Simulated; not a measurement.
## Run report: CaS, single-point calculation

CaS (Fm-3m, 2 atoms in the cell), computed with DFT, PBE, plane waves, PAW, no spin polarisation.

The structure was built on a prototype by a generator. The geometry comes from this level: r2SCAN. It belongs to a series of runs on one base structure; here: scf.occupations = cold 0.2. Figures and captions count atoms from 1; the log counts them from 0 in places.

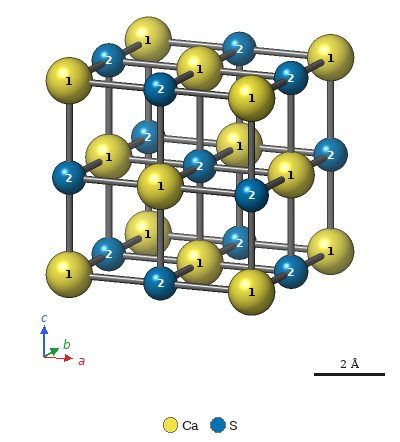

**Figure 1.** The structure (ball-and-stick view of the cell 4 times as large as that of the calculation, set on its symmetry axes, seen slightly off an axis; atoms are numbered from 1 in the order of the input). An atom can appear more than once, as a periodic image.

The input
```yaml
crystal:
  lattice:
    - [0.0, 2.8479451031, 2.8479451031]
    - [2.8479451031, 0.0, 2.8479451031]
    - [2.8479451031, 2.8479451031, 0.0]
  atoms:
    - { symbol: Ca, position: [0.0, 0.0, 0.0] }
    - { symbol: S, position: [0.5, 0.5, 0.5] }
kpoints:
  mp_grid: { grid: [6, 6, 6] }
hamiltonian:
  xc: pbe
scf:
  occupations: { method: cold, width: 0.2 }
  n_extra_bands: 4
output:
  forces: true
  stress: true
  eigenvalues: true
```

Launched with:
```bash
dft run input.yaml --threads 4 --pin off --max-ram 3686MiB --backend cpu --events-out ev --progress --plain --runs-dir out
```

The program's output
```
scf.n_extra_bands = 4 over 8 filled bands (N_el = 16.0): the run solves 12 bands
Engine: dft, aarch64-unknown-linux-gnu
Pseudopotentials: kind: paw
Pseudopotential: Ca, paw, valence charge 10, recommended cutoff 420 eV (normal), Ca.paw
Pseudopotential: S, paw, valence charge 6, recommended cutoff 420 eV (normal), S.paw
Functional definition: PBE
  parameter kappa = 0.804
  parameter beta = 0.06672455060314922
  exchange = pbe_x(kappa = kappa, mu = beta*pi^2/3)
  correlation = pbe_c(beta = beta)
Crystal: 2 atoms, lattice volume = 46.198 Å³
Basis set: ecut = 420 eV, 893 PW (Γ), exchange–correlation on 54×54×54 points (8 copies of the dense FFT grid, shifted against one another)
Bands: 12, of which v1, the nominal top of the filled ones, is band 8 counted from 1 (7 counted from 0)
Symmetry: 48 space group operations
Space group: Fm-3m (ITA 225), of the structure as read, at distance tolerance 3.6e-5 Å
k-points: 16 of 216
Non-local potential: Ca, projectors of the file, l = 0: 3, l = 1: 2, l = 2: 2
Non-local potential: S, projectors of the file, l = 0: 2, l = 1: 2, l = 2: 2
PAW form: soft (Blöchl's): semilocal exchange-correlation on the pseudo side does not see the compensation charge
PAW one-centre angular grid: Ca, 110 points (default); XC on 64 Gauss nodes
PAW one-centre angular grid: S, 110 points (default); XC on 64 Gauss nodes
Initial density: superposition of atomic densities (neutral atoms: chi_scale 0, normalization atom), corrected by the library's trained network
Initial wavefunctions: pseudopotential atomic-orbital guess
Functional: x = pbe(κ = 0.804, μ = 0.2195149727645171), c = pbe(β = 0.06672455060314922)
SCF iter   1: F=—  HF=-2723.260941 eV  |F-HF|=—  |Δ(HF+E_count)|=         —  Δρ=3.63e-4  dr2=3.71e-5  ethr=1.77e-3  ⟨swp⟩=6.6  Hψ=1270  notcnv=0
preconditioner: auto → none  [insulator: Δε(μ)=2.358 eV  Ē_g=16.323 eV  σ=0.200 eV  W_gap=1.00  n_scr=14 (ndim 8)  ℏωp=20.4 eV  f_vac=0.000  D(μ)=0.00/eV (n_scr^D=0)  ε∞_Penn≈2.6]
SCF iter   2: F=—  HF=-2723.260993 eV  |F-HF|=—  |Δ(HF+E_count)|=   5.19e-5  S|Δr|=    0.00e0  Δρ=2.96e-4  dr2=6.47e-5  ethr=2.32e-7  ⟨swp⟩=3.0  Hψ=490  notcnv=0
SCF iter   3: F=—  HF=-2723.260990 eV  |F-HF|=—  |Δ(HF+E_count)|=   2.63e-6  S|Δr|=    0.00e0  Δρ=9.37e-5  dr2=1.76e-6  ethr=2.32e-7  ⟨swp⟩=2.7  Hψ=298  notcnv=0
SCF iter   4: F=—  HF=-2723.261003 eV  |F-HF|=—  |Δ(HF+E_count)|=   1.28e-5  S|Δr|=    0.00e0  Δρ=4.13e-5  dr2=5.54e-7  ethr=1.10e-8  ⟨swp⟩=2.0  Hψ=305  notcnv=0
SCF iter   5: F=—  HF=-2723.261005 eV  |F-HF|=—  |Δ(HF+E_count)|=   1.81e-6  S|Δr|=    0.00e0  Δρ=1.32e-5  dr2=1.11e-7  ethr=3.46e-9  ⟨swp⟩=2.1  Hψ=260  notcnv=0
SCF iter   6: F=-2723.261005 eV  HF=-2723.261005 eV  |F-HF|=8.55e-9  |Δ(HF+E_count)|=   2.00e-8  S|Δr|=    0.00e0  Δρ=3.98e-6  dr2=1.16e-8  ethr=6.25e-10  ⟨swp⟩=4.1  Hψ=600  notcnv=0
SCF 1 converged in 6 iterations: F = -2723.261005 eV  dr2 = 1.16e-8
  greatest PAW one-centre occupation: 0.995 electrons in one spin orbital (limit 2), on the Ca atom at site 0 (counted from 0), in its partial waves of l = 0
```

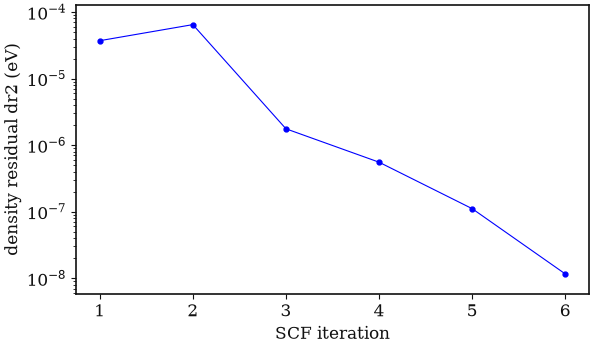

**Figure 2.** Convergence of the self-consistent field: density residual dr2 against the SCF iteration. The residual falls almost steadily, with no more than small rises.

```
SCF converged after 6 iterations
Stability not checked: this state was not tested for a lower state beside it, because cold or Methfessel-Paxton smearing, or corrected tetrahedra, fill the levels in a way that the test cannot read (fill_not_monotonic; see scf.lower_state_search)
Free energy (F): -2723.261005 eV
Harris-Foulkes:  -2723.261005 eV  (|F-HF|=8.55e-9)
Internal energy: -2723.261005 eV  (E = F + TS)
E sigma→0 (E₀):  -2723.261005 eV
Fermi energy:    7.285327 eV
Step filling:    the computed levels leave a gap of 2.3628 eV = 11.8 smearing widths at the electron count; against every level under it full and every level over it empty, smearing changes F+E_penalty+E_count by +1.73e-18 meV and its σ→0 estimate by -7.38e-16 meV
--- Per-component energies (eV) ---
  E_band       = -134.712709
  E_kinetic    = 386.548948
  E_local      = -823.962533  (includes V_loc(G=0)·N_el)
  E_nonlocal   = 91.671001
  E_hartree    = 270.668015
  E_xc         = -236.042851
  E_vxc        = -260.849446  (∫ρ·V_xc dr)
  E_paw        = -1458.667961  (= ΣΔE_a)
  E_vpaw       = -69.457919  (= ΣTr[D̂ρ^β])
  E_aug_tail   = -0.000004  (compensation charges beyond the density's cutoff)
  E_ewald      = -953.475620
  E_smearing   = 0.000000  (= −TS)
  E_closure    = -0.000000  (closes the sum)
  Σ components = -2723.261005   (vs F -2723.261005, Δ=0.00e0)
--- Forces (eV/Å), atoms counted from 1 ---
  atom   1  Ca    -0.00000000     0.00000000    -0.00000000
  atom   2  S      0.00000000    -0.00000000    -0.00000000
  max |Σ_I F_I| component: 2.89e-30 eV/Å
--- Stress (GPa, compression-positive) ---
        0.491175      -0.000000       0.000000
       -0.000000       0.491175       0.000000
        0.000000      -0.000000       0.491175
  P = ⅓ Tr σ = 0.4912 GPa (4.912 kbar)
--- Band table (eV; the first three rows and the last of 16) ---
  k-point 0: bands = ["-33.2491", "-14.2277", "-14.2277", "-14.2277", "-5.3535", "5.9646", "5.9646", "5.9646", "10.1157", "10.1281", "10.1281", "10.1281"]
  k-point 1: bands = ["-33.2462", "-14.2702", "-14.2310", "-14.2310", "-5.1691", "4.9242", "5.5998", "5.5998", "10.1383", "10.5154", "10.5154", "11.3418"]
  k-point 2: bands = ["-33.2406", "-14.3529", "-14.2375", "-14.2375", "-4.7691", "3.4817", "5.0423", "5.0423", "10.4992", "11.4413", "11.4413", "12.6298"]
  k-point 15: bands = ["-33.2342", "-14.3309", "-14.2943", "-14.2834", "-4.6457", "3.9085", "4.5633", "4.5874", "9.6373", "11.8581", "11.8667", "12.4822"]
```

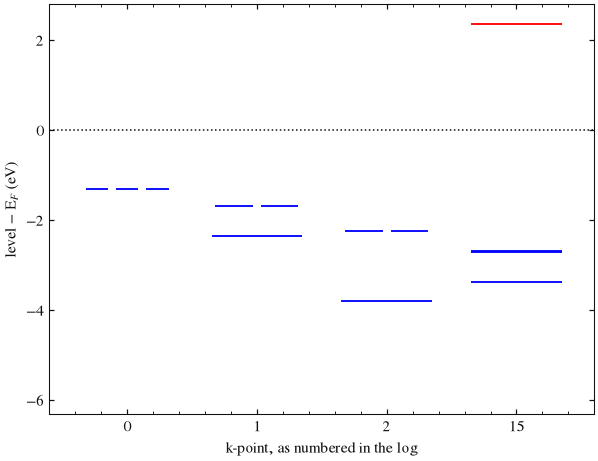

**Figure 3.** Kohn–Sham levels near the Fermi level (dotted) at the few k-points that the log prints; levels within 0.02 eV of each other stand side by side. Among these points the highest filled and lowest empty levels are 3.67 eV apart; the gap on the full mesh, 2.36 eV, has an edge at a point that isn't printed.

Results in brief

- outcome: converged
- space group (tolerance 0.01 Å): Fm-3m (225)
- electrons treated: 16
- free energy: −2723.2610 eV
- Fermi energy: 7.285 eV
- gap on the k-point mesh: 2.36 eV
- pressure: 0.49 GPa
- largest force (length of the vector): under 0.001 eV/Å
- hardware: 4 threads of Arm Neoverse V1, 112 GiB of memory available, shared host
- peak memory: 0.27 GiB

Notes

Settings chosen away from the usual ones: scf.occupations = cold 0.2.

Run time: the run behind this (2 atoms in its input) took 0.39 s of wall time on 4 threads of Arm Neoverse V1. The machine was shared, and the program was a development build.
